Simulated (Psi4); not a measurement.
# Run report: PF5, geometry relaxation (part 1 of 3)

PF5, computed with BP86/def2-SVP, RKS (Psi4 1.11).

The run did not end well. The geometry comes from this level: PBE0-D4/def2-TZVP.

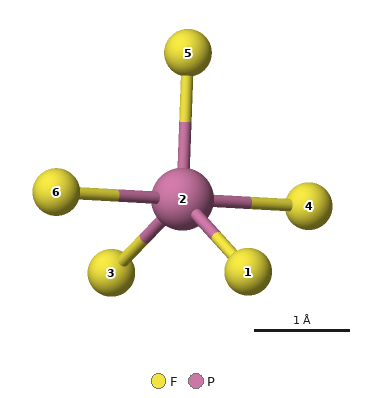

The input geometry (ball-and-stick view, seen at a tilt; atoms are numbered from 1 in the order of the input). Bond lengths as drawn: F–P 1.54 to 1.58 Å.

**Input file (f5p.inp)**
```
memory 1.6 GB

molecule {
  0 1
  F     -0.05618156    -2.24612847     1.85523862
  P      0.00000000     0.00000000     0.00000000
  F     -2.48289226     1.00393590    -1.14785744
  F      0.29045091    -1.89550869    -2.28607728
  F      2.53905492     1.24221147    -0.70740008
  F     -0.29043201     1.89550869     2.28607728
  units bohr
}

set globals {
  basis        def2-SVP
  geom_maxiter 60
}

result, w = optimize("bp86", return_wfn=True)
```

Run on 1 thread of Intel Xeon (Sapphire Rapids), 32 GiB of memory available, shared host.

Launch command:
```bash
psi4 f5p.inp f5p.out -n 1
```

**What the program printed**
```
Psi4 1.11 release

gradient() will perform analytic gradient computation.

   => Loading Basis Set <=

    Name: DEF2-SVP
    Role: ORBITAL
    Keyword: BASIS

         ---------------------------------------------------------
                                   SCF
                              RKS Reference
                        1 Threads,   1525 MiB Core
         ---------------------------------------------------------

  ==> Geometry <==

    Molecular point group: c1
    Full point group: C1

    Geometry (in Bohr), charge = 0, multiplicity = 1:

       Center              X                  Y                   Z               Mass
    ------------   -----------------  -----------------  -----------------  -----------------
         F           -0.056181560000    -2.246131320535     1.855241470535    18.998403162730
         P           -0.000000000000    -0.000002850535     0.000002850535    30.973761998420
         F           -2.482892260000     1.003933049465    -1.147854589465    18.998403162730
         F            0.290450910000    -1.895511540535    -2.286074429465    18.998403162730
         F            2.539054920000     1.242208619465    -0.707397229465    18.998403162730
         F           -0.290432010000     1.895505839465     2.286080130535    18.998403162730

  Running in c1 symmetry.

  Rotational constants: A =      0.12440  B =      0.10375  C =      0.10375 [cm^-1]
  Rotational constants: A =   3729.55712  B =   3110.27357  C =   3110.24630 [MHz]
  Nuclear repulsion =  407.732982572177264

  Charge       = 0
  Multiplicity = 1
  Electrons    = 60
  Nalpha       = 30
  Nbeta        = 30

  ==> Algorithm <==

  SCF Algorithm Type is DF.
  DIIS enabled.
  MOM disabled.
  Fractional occupation disabled.
  Guess Type is SAD.
  Energy threshold   = 1.00e-08
  Density threshold  = 1.00e-08
  Integral threshold = 1.00e-12

  ==> Primary Basis <==

  Basis Set: DEF2-SVP
    Blend: DEF2-SVP
    Number of shells: 38
    Number of basis functions: 88
    Number of Cartesian functions: 94
    Spherical Harmonics?: true
    Max angular momentum: 2

  ==> DFT Potential <==

   => LibXC <=

    Version 7.1.2

   => Composite Functional: BP86 <=

    BP86 GGA Exchange-Correlation Functional

    Deriv               =              1
    GGA                 =           TRUE
    Meta                =          FALSE

    Exchange Hybrid     =          FALSE
    MP2 Hybrid          =          FALSE

   => Exchange Functionals <=

    1.0000     XC_GGA_X_B88

   => Correlation Functionals <=

    1.0000     XC_GGA_C_P86

   => LibXC Density Thresholds  <==

    XC_GGA_C_P86:  1.00E-15
    XC_GGA_X_B88:  1.00E-15

   => Molecular Quadrature <=

    Radial Scheme          =       TREUTLER
    Pruning Scheme         =           NONE
    Nuclear Scheme         =       TREUTLER

    Blocking Scheme        =         OCTREE
    BS radius alpha        =              1
    Pruning alpha          =              1
    Radial Points          =             75
    Spherical Points       =            302
    Total Points           =         129640
    Total Blocks           =           1055
    Max Points             =            256
    Max Functions          =             85
    Weights Tolerance      =       1.00E-15

   => Loading Basis Set <=

    Name: (DEF2-SVP AUX)
    Role: JKFIT
    Keyword: DF_BASIS_SCF

  ==> Integral Setup <==

  DFHelper Memory: AOs need 0.033 GiB; user supplied 0.864 GiB.
  SCF_SUBTYPE=INCORE selected. In-core MEM_DF algorithm will be used.
  Using in-core AOs.

  ==> MemDFJK: Density-Fitted J/K Matrices <==

    J tasked:                   Yes
    K tasked:                    No
    wK tasked:                   No
    Memory [MiB]:               884
    Algorithm:                 Core
    Schwarz Cutoff:           1E-12
    Mask sparsity (%):       1.6271
    Fitting Condition:        1E-10

   => Auxiliary Basis Set <=

  Basis Set: (DEF2-SVP AUX)
    Blend: DEF2-UNIVERSAL-JKFIT
    Number of shells: 163
    Number of basis functions: 513
    Number of Cartesian functions: 620
    Spherical Harmonics?: true
    Max angular momentum: 4

  Cached 100.0% of DFT collocation blocks in 0.254 [GiB].

  Minimum eigenvalue in the overlap matrix is 2.6363866189E-02.
  Reciprocal condition number of the overlap matrix is 7.1533270692E-03.
    Using symmetric orthogonalization.

  ==> Pre-Iterations <==

  SCF Guess: Superposition of Atomic Densities via on-the-fly atomic UHF (no occupation information).

   -------------------------
    Irrep   Nso     Nmo
   -------------------------
     A         88      88
   -------------------------
    Total      88      88
   -------------------------

  ==> Iterations <==

                           Total Energy        Delta E     RMS |[F,P]|

   @DF-RKS iter SAD:  -840.38246422610848   -8.40382e+02   0.00000e+00
   @DF-RKS iter   1:  -840.04705045218088    3.35414e-01   8.13596e-03 ADIIS/DIIS
   @DF-RKS iter   2:  -839.75867909984515    2.88371e-01   1.35934e-02 ADIIS/DIIS
   @DF-RKS iter   3:  -840.20522202896746   -4.46543e-01   6.60636e-04 ADIIS/DIIS
   @DF-RKS iter   4:  -840.20617662424468   -9.54595e-04   2.72359e-04 ADIIS/DIIS
   @DF-RKS iter   5:  -840.20631601496370   -1.39391e-04   1.30454e-04 ADIIS/DIIS
   @DF-RKS iter   6:  -840.20635908303825   -4.30681e-05   7.35472e-06 DIIS
   @DF-RKS iter   7:  -840.20635922367092   -1.40633e-07   7.01088e-07 DIIS
   @DF-RKS iter   8:  -840.20635922489168   -1.22077e-09   2.71779e-08 DIIS
   @DF-RKS iter   9:  -840.20635922489430   -2.61480e-12   1.61976e-08 DIIS
   @DF-RKS iter  10:  -840.20635922489373    5.68434e-13   2.90870e-09 DIIS
  Energy and wave function converged.

  ==> Post-Iterations <==

   Electrons on quadrature grid:
      Ntotal   =   60.0000057298 ; deviation = 5.730e-06

    Orbital Energies [Eh]
    ---------------------

    Doubly Occupied:

       1A    -76.626002     2A    -24.349965     3A    -24.349830
       4A    -24.349827     5A    -24.305704     6A    -24.305470
       7A     -6.563760     8A     -4.787515     9A     -4.787514
      10A     -4.784464    11A     -1.221931    12A     -1.154753
      13A     -1.154750    14A     -1.115824    15A     -1.080250
      16A     -0.639579    17A     -0.550637    18A     -0.550634
      19A     -0.533307    20A     -0.471476    21A     -0.471470
      22A     -0.458680    23A     -0.458678    24A     -0.435299
      25A     -0.417142    26A     -0.395988    27A     -0.376508
      28A     -0.376507    29A     -0.353283    30A     -0.353281

    Virtual:

      31A     -0.009703    32A      0.061661    33A      0.061672
      34A      0.197782    35A      0.202748    36A      0.430331
      37A      0.430356    38A      0.448594    39A      0.475557
      40A      0.475563    41A      0.717838    42A      0.717847
      43A      0.868240    44A      0.958404    45A      0.958409
      46A      1.055702    47A      1.055708    48A      1.065434
      49A      1.065441    50A      1.066713    51A      1.071566
      52A      1.077796    53A      1.125043    54A      1.289454
      55A      1.289465    56A      1.304049    57A      1.304058
      58A      1.404355    59A      1.446823    60A      1.644049
      61A      1.644071    62A      1.794597    63A      1.832258
      64A      2.831275    65A      2.877637    66A      2.877658
      67A      2.891098    68A      2.893123    69A      2.893146
      70A      2.898242    71A      2.898270    72A      2.910425
      73A      2.910435    74A      2.921355    75A      2.945784
      76A      2.945797    77A      2.948328    78A      2.948339
      79A      2.974104    80A      3.102561    81A      3.102572
      82A      3.236387    83A      3.236395    84A      3.258981
      85A      3.314900    86A      3.533651    87A      3.533668
      88A      3.717912

    Final Occupation by Irrep:
              A
    DOCC [    30 ]
    NA   [    30 ]
    NB   [    30 ]

  @DF-RKS Final Energy:  -840.20635922489373

   => Energetics <=

    Nuclear Repulsion Energy =            407.7329825721772636
    One-Electron Energy =               -1978.2489002582085504
    Two-Electron Energy =                 806.1382553466546597
    DFT Exchange-Correlation Energy =     -75.8286968855170045
    Empirical Dispersion Energy =           0.0000000000000000
    VV10 Nonlocal Energy =                  0.0000000000000000
    Total Energy =                       -840.2063592248937312

Computation Completed

Properties will be evaluated at   0.000000,   0.000000,   0.000000 [a0]

Properties computed using the SCF density matrix

 Multipole Moments:

 ------------------------------------------------------------------------------------
     Multipole            Electronic (a.u.)      Nuclear  (a.u.)        Total (a.u.)
 ------------------------------------------------------------------------------------

 L = 1.  Multiply by 2.5417464519 to convert [e a0] to [Debye]
 Dipole X            :          0.0000064           -0.0000000            0.0000064
 Dipole Y            :         -0.0000065           -0.0000009           -0.0000074
 Dipole Z            :          0.0000085            0.0000009            0.0000095
 Magnitude           :                                                    0.0000136

 ------------------------------------------------------------------------------------

	total time  =          5 seconds =       0.08 minutes

         ------------------------------------------------------------
                                   SCF GRAD
         ------------------------------------------------------------

  ==> Geometry <==

    Molecular point group: c1
    Full point group: C1

    Geometry (in Bohr), charge = 0, multiplicity = 1:

       Center              X                  Y                   Z               Mass
    ------------   -----------------  -----------------  -----------------  -----------------
         F           -0.056181560000    -2.246131320535     1.855241470535    18.998403162730
         P           -0.000000000000    -0.000002850535     0.000002850535    30.973761998420
         F           -2.482892260000     1.003933049465    -1.147854589465    18.998403162730
         F            0.290450910000    -1.895511540535    -2.286074429465    18.998403162730
         F            2.539054920000     1.242208619465    -0.707397229465    18.998403162730
         F           -0.290432010000     1.895505839465     2.286080130535    18.998403162730

  Nuclear repulsion =  407.732982572177320

  ==> Basis Set <==

  Basis Set: DEF2-SVP
    Blend: DEF2-SVP
    Number of shells: 38
    Number of basis functions: 88
    Number of Cartesian functions: 94
    Spherical Harmonics?: true
    Max angular momentum: 2

  ==> DFJKGrad: Density-Fitted SCF Gradients <==

    Gradient:                    1
    J tasked:                  Yes
    K tasked:                   No
    wK tasked:                  No
    Integrals threads:           1
    Memory [MiB]:             1144
    Schwarz Cutoff:          1E-12
    Fitting Condition:       1E-10

   => Auxiliary Basis Set <=

  Basis Set: (DEF2-SVP AUX)
    Blend: DEF2-UNIVERSAL-JKFIT
    Number of shells: 163
    Number of basis functions: 513
    Number of Cartesian functions: 620
    Spherical Harmonics?: true
    Max angular momentum: 4

   => Molecular Quadrature <=

    Radial Scheme          =       TREUTLER
    Pruning Scheme         =           NONE
    Nuclear Scheme         =       TREUTLER

    Blocking Scheme        =         OCTREE
    BS radius alpha        =              1
    Pruning alpha          =              1
    Radial Points          =             75
    Spherical Points       =            302
    Total Points           =         129640
    Total Blocks           =           1055
    Max Points             =            256
    Max Functions          =             85
    Weights Tolerance      =       1.00E-15

  -Total Gradient:
     Atom            X                  Y                   Z
    ------   -----------------  -----------------  -----------------
       1        0.000501043180     0.033491457367    -0.027706648538
       2       -0.000012901771    -0.000007975019     0.000005872888
       3        0.036933088278    -0.015198025264     0.017294354006
       4       -0.003150274670     0.020616399509     0.024869836113
       5       -0.037937542526    -0.018452679310     0.010480454420
       6        0.003168137533    -0.020620314486    -0.024865318365

	total time  =          1 seconds =       0.02 minutes

    			-----------------------------------------

    			 OPTKING 3.0: for geometry optimizations

    			        with contributions from

    			-----------------------------------------

	                            ===> Fragment 1 <==

	 Z (Atomic Numbers)          Masses                          Geom
	       9.000000            18.998403         -0.05618156 -2.24613132  1.85524147
	      15.000000            30.973762         -0.00000000 -0.00000285  0.00000285
	       9.000000            18.998403         -2.48289226  1.00393305 -1.14785459
	       9.000000            18.998403          0.29045091 -1.89551154 -2.28607443
	       9.000000            18.998403          2.53905492  1.24220862 -0.70739723
	       9.000000            18.998403         -0.29043201  1.89550584  2.28608013

	 - Coordinate -           - BOHR/RAD -       - ANG/DEG -
	 R(1,2)           =         2.913788           1.541910
	 R(2,3)           =         2.913798           1.541915
	 R(2,4)           =         2.983867           1.578995
	 R(2,5)           =         2.913813           1.541923
	 R(2,6)           =         2.983865           1.578994
	 B(1,2,3)         =         2.094386         119.999464
	 B(1,2,4)         =         1.570794          89.999874
	 B(1,2,5)         =         2.094408         120.000737
	 B(1,2,6)         =         1.570799          90.000133
	 B(3,2,4)         =         1.570801          90.000242
	 B(3,2,5)         =         2.094392         119.999799
	 B(3,2,6)         =         1.570798          90.000067
	 B(4,2,5)         =         1.570794          89.999872
	 L(4,2,6)         =         3.141586         179.999639
	 l(4,2,6)         =         3.141593         180.000000
	 B(5,2,6)         =         1.570793          89.999812
```

Run time: the Psi4 run behind this (6 atoms in its input) lasted 3.8 min of wall time on one thread of Intel Xeon Platinum 8488C (Sapphire Rapids). The machine was shared with other jobs.
